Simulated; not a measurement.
**K2AlInO4 (built on the sites of a database entry of KAlO2): phonons and vibrational spectra**

Task: relax K2AlInO4 (built on the sites of a database entry of KAlO2), then find its harmonic phonons.

Main program and level: unnamed code; DFT PBEsol, scalar-relativistic, plane waves, PseudoDojo norm-conserving pseudopotentials.

The structure was built from a prototype and need not be the compound's stable phase.

## 1. The starting structure

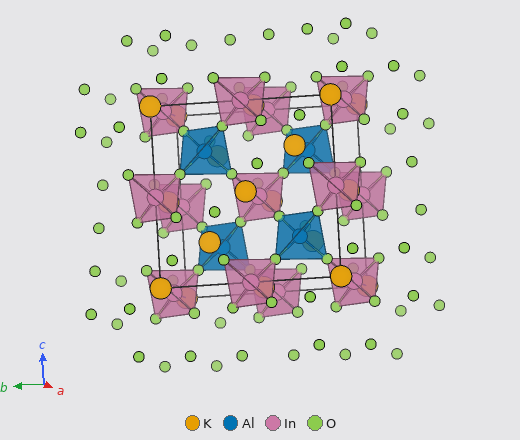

Start, viewed from a free direction; potassium orange, aluminium blue, indium pink, oxygen green. This picture shows the conventional cell, with its axes. Some periodic images of atoms are drawn too.

## 2. Rough relaxation

The start is far from rest, so a relaxation with loose tolerances brings it close first.

Input file input.yaml:

```yaml
crystal:
  lattice:
    - [0.0, 3.9687, 3.9687]
    - [3.9687, 0.0, 3.9687]
    - [3.9687, 3.9687, 0.0]
  atoms:
    - { symbol: K, position: [0.0, 0.0, 0.0] }
    - { symbol: K, position: [0.25, 0.25, 0.25] }
    - { symbol: Al, position: [0.75, 0.75, 0.75] }
    - { symbol: In, position: [0.5, 0.5, 0.5] }
    - { symbol: O, position: [0.625, 0.625, 0.625] }
    - { symbol: O, position: [0.125, 0.625, 0.625] }
    - { symbol: O, position: [0.625, 0.625, 0.125] }
    - { symbol: O, position: [0.625, 0.125, 0.625] }
kpoints:
  mp_grid: { grid: [4, 4, 4] }
hamiltonian:
  xc: pbesol
  pseudopotentials: { kind: nc, accuracy: standard }
scf:
  occupations: { method: gaussian, width: 0.1 }
output:
  forces: true
  stress: true
  eigenvalues: true
relax:
  adjacent_minimum: "off"
  f_tol: 0.05
  max_steps: 80
  cell: { stress_tol: 0.5 }
```

On the command line:

```
$ dft run input.yaml --threads 8 --pin off --max-ram 14336MiB --backend cpu --events-out ev --progress --plain --runs-dir out
```

Numbers of over 12 decimals in the logs are rounded to 6 here.

What it wrote:

```text
The last accepted step is kept in <dir> (removed where the run ends without a failure and the disk answers)
Engine: dft, aarch64-unknown-linux-gnu
Pseudopotentials: kind: nc
Pseudopotential: K, nc, valence charge 9, recommended cutoff 1006.821291 eV (normal), K.nc.paw (PseudoDojo's, or run here from an input of PseudoDojo's; its table is named by hamiltonian.pseudopotentials.accuracy)
[...]
atoms:
    - { symbol: K, position: [8.521125411124033e-19, -8.694002344950212e-19, 0] }
    - { symbol: K, position: [0.25, 0.25, 0.25] }
    - { symbol: Al, position: [0.75, 0.75, 0.75] }
    - { symbol: In, position: [0.5, 0.5, 0.5] }
    - { symbol: O, position: [0.633653, 0.633653, 0.633653] }
    - { symbol: O, position: [0.099041, 0.633653, 0.633653] }
    - { symbol: O, position: [0.633653, 0.633653, 0.099041] }
    - { symbol: O, position: [0.633653, 0.099041, 0.633653] }
[key lines of the parts left out:]
SCF converged after 4 iterations
Free energy (F): -5299.773876 eV
Fermi energy:    4.593901 eV
P = ⅓ Tr σ = 0.0378 GPa (0.378 kbar)
```

Run time: 18 s. Hardware: 8 threads of Arm Neoverse V2, shared host; peak memory 1.2 GiB; 2 min of CPU time.

The steps of the relaxation:

| step | energy less that of the first step (eV) | largest force component (eV/Å) | pressure (GPa) | volume (Å³) |
| --- | --- | --- | --- | --- |
| 1 | 0.0000 | 6.6831 | 38.42 | 125.02 |
| 2 | -4.9229 | 0.9060 | 9.51 | 144.21 |
| 3 | -5.2967 | 0.2293 | 3.98 | 151.64 |
| 4 | -5.3821 | 0.0157 | 0.60 | 157.39 |
| 5 | -5.3841 | 0.0016 | 0.04 | 158.46 |
| 6* | -5.4235 | 0.0006 | 0.50 | 158.46 |
| 7 | -5.4250 | 0.0001 | 0.04 | 159.42 |
| 8* | -5.4251 | 0.0001 | 0.04 | 159.42 |

Relaxation steps marked * repeat the geometry before them on a plane-wave basis chosen anew for their cell, so energy and pressure can jump there.

Forces are held to the 24 operations that the run works with; a distortion that breaks them can't arise in this run.

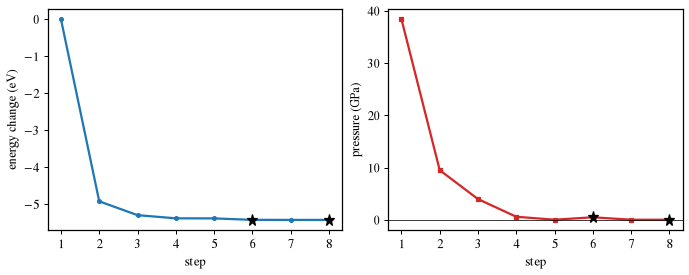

Energy and pressure along the relaxation. Stars mark steps on a basis chosen anew.

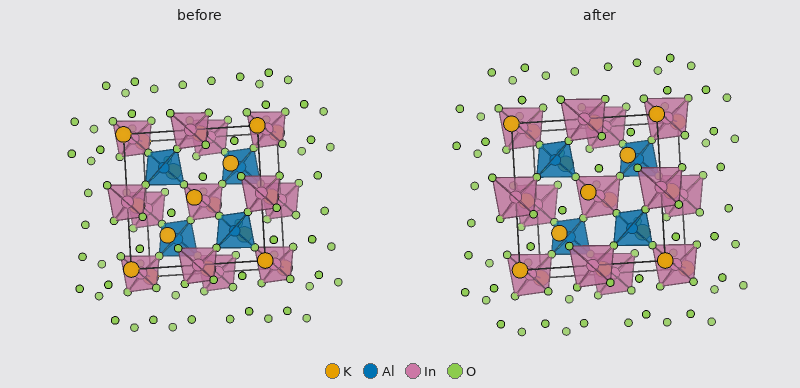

The structure before and after the relaxation, drawn at the same scale.

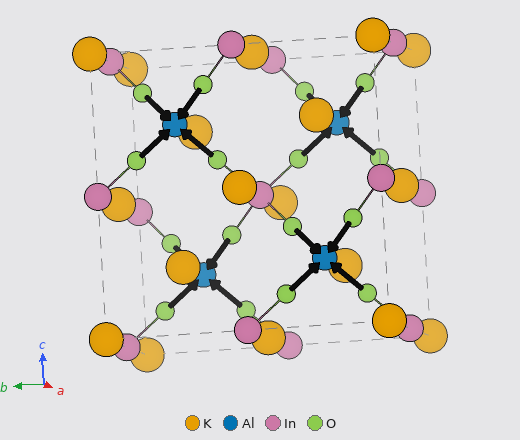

Displacements in the relaxation, exaggerated, measured against the changing cell; the longest in the cell stands for 0.13 Å. Some periodic images of atoms are drawn too.

| conventional cell, symmetrised | before | after | change |
| --- | --- | --- | --- |
| a (Å) | 7.937 | 8.607 | +8.4 % |
| b (Å) | 7.937 | 8.607 | +8.4 % |
| c (Å) | 7.937 | 8.607 | +8.4 % |
| volume (Å³/atom) | 15.63 | 19.93 | +27.5 % |

The atoms that moved most (Å, as changes of fractional coordinates times the final cell):

| atom | dx | dy | dz | length |
| --- | --- | --- | --- | --- |
| O8 | -0.074 | 0.074 | -0.074 | 0.129 |
| O7 | -0.074 | -0.074 | 0.074 | 0.129 |
| O6 | 0.074 | -0.074 | -0.074 | 0.129 |
| O5 | 0.074 | 0.074 | 0.074 | 0.129 |

Final coordinates:

```cif
data_structure
_symmetry_space_group_name_H-M 'P 1'
_symmetry_Int_Tables_number 1
_cell_length_a 6.0863
_cell_length_b 6.0863
_cell_length_c 6.0863
_cell_angle_alpha 60.000
_cell_angle_beta 60.000
_cell_angle_gamma 60.000
_cell_volume 159.42
loop_
_atom_site_label
_atom_site_type_symbol
_atom_site_fract_x
_atom_site_fract_y
_atom_site_fract_z
_atom_site_occupancy
K1 K 0.00000 0.00000 0.00000 1
K2 K 0.25000 0.25000 0.25000 1
Al3 Al 0.75000 0.75000 0.75000 1
In4 In 0.50000 0.50000 0.50000 1
O5 O 0.63365 0.63365 0.63365 1
O6 O 0.09904 0.63365 0.63365 1
O7 O 0.63365 0.63365 0.09904 1
O8 O 0.63365 0.09904 0.63365 1
```

Numbers from this step:

| Quantity | Value |
| --- | --- |
| pressure | 0.03784 GPa |
| gap on the k-mesh | 1.903 eV |
| volume per atom | 19.93 Å³ |
| direct gap on mesh | 1.909 eV |

In this step the volume went from 15.63 to 19.93 Å³/atom.

## 3. Bringing the structure to rest

The cell and atoms are relaxed, since residual forces and stress would shift the frequencies.

Input file input.yaml:

```yaml
crystal:
  lattice:
    - [0.0, 4.3036542685, 4.3036542685]
    - [4.3036542685, 0.0, 4.3036542685]
    - [4.3036542685, 4.3036542685, 0.0]
  atoms:
    - { symbol: K, position: [0.0, 0.0, 0.0] }
    - { symbol: K, position: [0.25, 0.25, 0.25] }
    - { symbol: Al, position: [0.75, 0.75, 0.75] }
    - { symbol: In, position: [0.5, 0.5, 0.5] }
    - { symbol: O, position: [0.6336530279, 0.6336530279, 0.6336530279] }
    - { symbol: O, position: [0.0990409163, 0.6336530279, 0.6336530279] }
    - { symbol: O, position: [0.6336530279, 0.6336530279, 0.0990409163] }
    - { symbol: O, position: [0.6336530279, 0.0990409163, 0.6336530279] }
kpoints:
  mp_grid: { grid: [6, 6, 6] }
hamiltonian:
  xc: pbesol
  pseudopotentials: { kind: nc, accuracy: standard }
scf:
  occupations: { method: gaussian, width: 0.02 }
output:
  forces: true
  stress: true
  eigenvalues: true
relax:
  adjacent_minimum: "off"
  f_tol: 0.005
  max_steps: 80
  cell: { stress_tol: 0.05 }
```

What it wrote:

```text
[...]
Crystal: 8 atoms, lattice volume = 159.420 Å³
Basis set: ecut = 1142.878222 eV, 13851 PW (Γ), exchange–correlation on 144×144×144 points (8 copies of the dense FFT grid, shifted against one another)
Bands: 37, of which v1, the nominal top of the filled ones, is band 29 counted from 1 (28 counted from 0)
Symmetry: 24 space group operations
[...]
- [4.3036542685, 4.3036542685, 0.0]
  atoms:
    - { symbol: K, position: [0.0, 0.0, 0.0] }
    - { symbol: K, position: [0.25, 0.25, 0.25] }
    - { symbol: Al, position: [0.75, 0.75, 0.75] }
    - { symbol: In, position: [0.5, 0.5, 0.5] }
    - { symbol: O, position: [0.633653, 0.633653, 0.633653] }
    - { symbol: O, position: [0.0990409163, 0.633653, 0.633653] }
    - { symbol: O, position: [0.633653, 0.633653, 0.0990409163] }
    - { symbol: O, position: [0.633653, 0.0990409163, 0.633653] }
[key lines of the parts left out:]
SCF converged after 7 iterations
Free energy (F): -5299.774171 eV
Fermi energy:    4.587931 eV
P = ⅓ Tr σ = 0.0385 GPa (0.385 kbar)
```

Wall time 12 s (8 threads); peak memory 1.5 GiB.

Little changed from the start: no atom moved by 0.005 Å and no cell edge by 0.1 %.

This step gave:

* pressure: 0.03855 GPa

In this step the volume went from 19.93 to 19.93 Å³/atom.

## 4. Relaxing to small forces for the phonons

Phonons need a cell at rest on their own settings, so the relaxation is repeated with tight tolerances on forces and stress on the k mesh and occupations of the first response run.

Edit input.yaml of step 3 so:

```diff
@@ -20,3 +20,3 @@
 scf:
-  occupations: { method: gaussian, width: 0.02 }
+  occupations: { method: fixed }
 output:
@@ -27,4 +27,4 @@
   adjacent_minimum: "off"
-  f_tol: 0.005
-  max_steps: 80
-  cell: { stress_tol: 0.05 }
+  f_tol: 0.001
+  max_steps: 60
+  cell: { stress_tol: 0.01 }
```

What it wrote:

```text
[...]
Crystal: 8 atoms, lattice volume = 159.420 Å³
Basis set: ecut = 1142.878222 eV, 13851 PW (Γ), exchange–correlation on 144×144×144 points (8 copies of the dense FFT grid, shifted against one another)
Bands: 37, of which v1, the nominal top of the filled ones, is band 29 counted from 1 (28 counted from 0)
Symmetry: 24 space group operations
[...]
- [4.304393, 0, 4.304393]
    - [4.304393, 4.304393, 0]
  atoms:
    - { symbol: K, position: [0, 0, 0] }
    - { symbol: K, position: [0.25, 0.25, 0.25] }
    - { symbol: Al, position: [0.75, 0.75, 0.75] }
    - { symbol: In, position: [0.5, 0.5, 0.5] }
    - { symbol: O, position: [0.633652, 0.633652, 0.633652] }
    - { symbol: O, position: [0.099045, 0.633652, 0.633652] }
    - { symbol: O, position: [0.633652, 0.633652, 0.099045] }
    - { symbol: O, position: [0.633652, 0.099045, 0.633652] }
[key lines of the parts left out:]
SCF converged after 6 iterations
Free energy (F): -5299.774181 eV
Fermi energy:    3.632423 eV
P = ⅓ Tr σ = -0.0007 GPa (-0.007 kbar)
```

The job ended after 20 s (8 threads; peak memory 1.5 GiB).

Little changed from the start: no atom moved by 0.005 Å and no cell edge by 0.1 %.

Numbers from this step:

- pressure: -7.36e-4 GPa
- gap on the k-mesh: 1.901 eV
- volume per atom: 19.94 Å³
- direct gap on mesh: 1.907 eV

The largest force component left is 0.57 meV/Å and the pressure is -0.001 GPa, within the tolerances set. The cell now holds 19.94 Å³/atom.

(Continued in part 2 of 2.)

[Logs are printed without paths, hosts, clocks, repeated set-up lines and the standing remarks that a program may print on its own settings, such as how far it seeks lower states.]

[Hosts, paths, dates, database ids (printed as entryN), source tags and the programs' standing remarks are cut or masked in the printed files.]
